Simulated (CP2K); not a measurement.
# CH2FNOSi (SMILES O=C=N[SiH2]F): PM3

What is the vertical ionisation energy of CH2FNOSi at PM3? 

The results are computed with CP2K 2026.2.

2 further runs of the same task are left out: 1 that didn't finish, 1 set aside as unsound or not needed. Runs told in other sessions of the task aren't counted.

**1. The molecule**

CH2FNOSi: 7 atoms, total charge 0, spin state singlet. SMILES: `O=C=N[SiH2]F`. The coordinates come from a PBE0-D4/def2-TZVP relaxation. This is one conformer, not always the lowest.

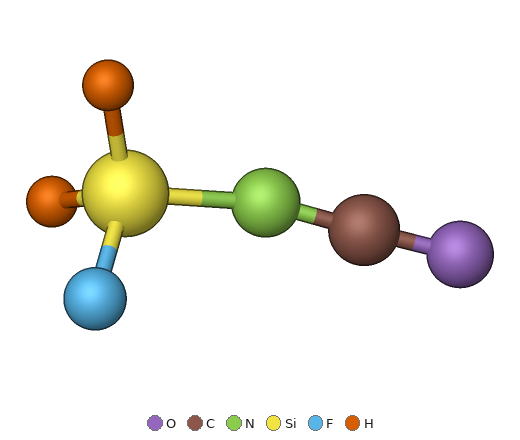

Viewed from a chosen angle; oxygen purple, carbon brown, nitrogen green, silicon yellow, fluorine blue, hydrogen orange.

**2. The energy at PM3**

Input file mol.inp:

```
&GLOBAL
  PROJECT mol
  RUN_TYPE ENERGY
  PRINT_LEVEL MEDIUM
&END GLOBAL

&FORCE_EVAL
  METHOD QS
  &DFT
    CHARGE 0
    MULTIPLICITY 1
    # Quickstep
    &QS
      METHOD PM3
      EPS_DEFAULT 1.0E-10
      &SE
        &COULOMB
          CUTOFF [angstrom] 50
          RC_RANGE [angstrom] 0
        &END COULOMB
        &EXCHANGE
          CUTOFF [angstrom] 50
          RC_RANGE [angstrom] 0
        &END EXCHANGE
      &END SE
    &END QS
    # cluster boundary conditions
    &POISSON
      PERIODIC NONE
      POISSON_SOLVER ANALYTIC
    &END POISSON
    &SCF
      SCF_GUESS ATOMIC
      EPS_SCF 1.0E-06
      MAX_SCF 150
      ADDED_MOS 2
      &DIAGONALIZATION
        ALGORITHM STANDARD
      &END DIAGONALIZATION
      &MIXING
        METHOD DIRECT_P_MIXING
        ALPHA 0.4
      &END MIXING
    &END SCF
    # extra output
    &PRINT
      &MOMENTS
        PERIODIC F
        REFERENCE COM
        MAX_MOMENT 1
      &END MOMENTS
      &MO ON
        ENERGIES T
        OCCUPATION_NUMBERS T
        NDIGITS 6
        &EACH
          QS_SCF 0
        &END EACH
        ADD_LAST NUMERIC
      &END MO
      &HIRSHFELD OFF
      &END HIRSHFELD
    &END PRINT
  &END DFT
  &SUBSYS
    &CELL
      ABC [angstrom] 18.2 20.6 18.5
      PERIODIC NONE
    &END CELL
    &COORD
      SCALED T
      O    0.43865110   0.38885922   0.46222162
      C    0.45331593   0.44182524   0.47821622
      N    0.46913462   0.49574272   0.49617297
      Si   0.48183242   0.57702913   0.50227027
      F    0.44709066   0.61114078   0.43308649
      H    0.44323901   0.60139806   0.56691351
      H    0.56134890   0.59087864   0.50307027
    &END COORD
  &END SUBSYS
&END FORCE_EVAL
```

The run is started by

```bash
$ OMP_NUM_THREADS=1 cp2k.psmp mol.inp > mol.out
```

What it wrote:

```text
CP2K| version string:                                       CP2K version 2026.2
[...]
 GLOBAL| Method name                                                        CP2K
[...]
 GLOBAL| Run type                                                         ENERGY
[...]
                             - Atoms:                                          7
[...]
                             - Spherical basis functions:                     22
[...]
 Number of electrons:                                                         28
[...]
     1 P_Mix/Diag. 0.40E+00    0.0     0.74699235       -35.6623751400 -3.57E+01
[...]
    17 DIIS/Diag.  0.26E-06    0.0     0.00000052       -41.1513295266 -7.90E-12
  *** SCF run converged in    17 steps ***
  Core-core repulsion energy [eV]:                           1642.48943542523648
  Core Hamiltonian energy [eV]:                             -1863.30973541072603
  Two-electron integral energy [eV]:                        -1797.92864794139041
  Electronic energy [eV]:                                   -2762.27405938142147
  Total energy [eV]:                                        -1119.78462395618499
  Atomic reference energy [eV]:                              1114.56937656735272
  Heat of formation [kcal/mol]:                              -120.26647139404147
[...]
 SE_DIPOLE| Moment [Debye]         -0.93116356      -2.40786446      -1.26175798
 SE_DIPOLE| Derivative [a.u.]       0.00000000       0.00000000       0.00000000
 ENERGY| Total FORCE_EVAL ( QS ) energy [hartree]            -41.151329526608571
[...]
```

Run time: 0.28 s. Hardware: 1 thread of Arm Neoverse V1, shared host.

**3. The doublet cation**

Input file calc.inp:

```
&GLOBAL
   PROJECT_NAME calc
   RUN_TYPE ENERGY
   PRINT_LEVEL MEDIUM
&END
&FORCE_EVAL
   METHOD QS
   &DFT
      CHARGE 1
      MULTIPLICITY 2
      SPIN_POLARIZED T
      &QS
         METHOD PM3
         EPS_DEFAULT 1.0E-10
         &SE
            &COULOMB
               CUTOFF [angstrom] 50
               RC_RANGE [angstrom] 0
            &END
            &EXCHANGE
               CUTOFF [angstrom] 50
               RC_RANGE [angstrom] 0
            &END
         &END
      &END
      &POISSON
         PERIODIC NONE
         POISSON_SOLVER ANALYTIC
      &END
      ! self-consistent field
      &SCF
         SCF_GUESS ATOMIC
         EPS_SCF 1.0E-06
         MAX_SCF 150
         ADDED_MOS 2
         &DIAGONALIZATION
            ALGORITHM STANDARD
         &END
         &MIXING
            METHOD DIRECT_P_MIXING
            ALPHA 0.4
         &END
      &END
      ! extra output
      &PRINT
         &MOMENTS
            PERIODIC F
            REFERENCE COM
            MAX_MOMENT 1
         &END
         &MO ON
            ENERGIES T
            OCCUPATION_NUMBERS T
            NDIGITS 6
            &EACH
               QS_SCF 0
            &END
            ADD_LAST NUMERIC
         &END
         &HIRSHFELD OFF
         &END
      &END
   &END
   &SUBSYS
      ! box in angstrom
      &CELL
         ABC 18.2 20.6 18.5
         PERIODIC NONE
      &END
      &COORD
         SCALED T
         O    0.43865110   0.38885922   0.46222162
         C    0.45331593   0.44182524   0.47821622
         N    0.46913462   0.49574272   0.49617297
         Si   0.48183242   0.57702913   0.50227027
         F    0.44709066   0.61114078   0.43308649
         H    0.44323901   0.60139806   0.56691351
         H    0.56134890   0.59087864   0.50307027
      &END
   &END
&END
```

The run is started by

```bash
$ OMP_NUM_THREADS=1 cp2k.psmp -i calc.inp -o calc.out
```

What it wrote:

```text
CP2K| version string:                                       CP2K version 2026.2
[...]
 GLOBAL| Method name                                                        CP2K
[...]
 GLOBAL| Run type                                                         ENERGY
[...]
                             - Atoms:                                          7
[...]
                             - Spherical basis functions:                     22
[...]
 Number of electrons:                                                         14
[...]
     1 P_Mix/Diag. 0.40E+00    0.0     0.36821919       -35.1600322173 -3.52E+01
[...]
    33 DIIS/Diag.  0.22E-06    0.0     0.00000049       -40.8123336722  1.31E-12
  *** SCF run converged in    33 steps ***
  Core-core repulsion energy [eV]:                           1642.48943542523648
  Core Hamiltonian energy [eV]:                             -1815.21762413031252
  Two-electron integral energy [eV]:                        -1875.66377786142698
  Electronic energy [eV]:                                   -2753.04951306102612
  Total energy [eV]:                                        -1110.56007763578964
  Atomic reference energy [eV]:                              1114.56937656735272
  Heat of formation [kcal/mol]:                                92.45663710901114
[...]
 SE_DIPOLE| Moment [Debye]         -1.14346057       1.05236694      -2.27244293
 SE_DIPOLE| Derivative [a.u.]       0.00000000       0.00000000       0.00000000
 ENERGY| Total FORCE_EVAL ( QS ) energy [hartree]            -40.812333672188892
[...]
```

It took 0.34 s on 1 thread of Arm Neoverse V1, shared host.

**4. Outcome**

Level: PM3.

| quantity | value |
| --- | --- |
| singlet CH2FNOSi: total energy | -41.15133 Eh |
| singlet CH2FNOSi: dipole moment | 2.87 D |
| singlet CH2FNOSi: HOMO energy | -9.60 eV |
| singlet CH2FNOSi: LUMO energy | -0.32 eV |
| singlet CH2FNOSi: HOMO–LUMO gap | 9.28 eV |
| singlet CH2FNOSi: heat of formation | -120.3 kcal/mol |
| doublet cation: total energy | -40.81233 Eh |
| doublet cation: HOMO energy (highest over α and β) | -15.99 eV |
| doublet cation: LUMO energy (lowest over α and β) | -8.87 eV |
| doublet cation: heat of formation | 92.5 kcal/mol |
| vertical ionisation energy (to the doublet cation) | 9.225 eV |

In words: The vertical ionisation energy comes to 9.22 eV (890 kJ/mol).
